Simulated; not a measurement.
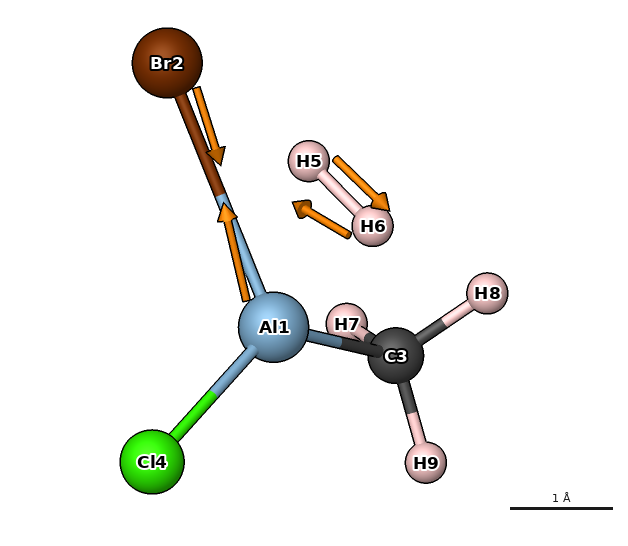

Arrows show the forces on the atoms, 0.5 Å of arrow for 1 eV/Å; forces under a tenth of the largest aren't drawn. Level of theory: PBE0-D4/def2-SVP.

On which atom is the force largest, and how large is it?

Answer. On Al1: 2.05 eV/Å.

Which bond do the forces act along most?

Answer. Al1–Br2, now 2.813 Å: the forces pull its atoms together, so a first step downhill shortens it.

List the force components in the frame of the picture (x right, y up, z towards the viewer), in eV/Å.

```json
{"atom": "Al1", "Fx": "−0.46", "Fy": "1.96", "Fz": "0.37"}
{"atom": "Br2", "Fx": "0.49", "Fy": "−1.57", "Fz": "−0.14"}
{"atom": "C3", "Fx": "0.01", "Fy": "−0.03", "Fz": "−0.02"}
{"atom": "Cl4", "Fx": "0.01", "Fy": "0.00", "Fz": "−0.02"}
{"atom": "H5", "Fx": "1.09", "Fy": "−1.05", "Fz": "0.71"}
{"atom": "H6", "Fx": "−1.14", "Fy": "0.67", "Fz": "−0.91"}
{"atom": "H7", "Fx": "0.01", "Fy": "−0.02", "Fz": "0.02"}
{"atom": "H8", "Fx": "0.00", "Fy": "0.00", "Fz": "−0.02"}
{"atom": "H9", "Fx": "−0.02", "Fy": "0.04", "Fz": "0.02"}
```

Cost: the PBE0-D4/def2-SVP run behind this (9 atoms in its input) took 80 s of wall time on 8 threads (processor not recorded). The program was a development build.
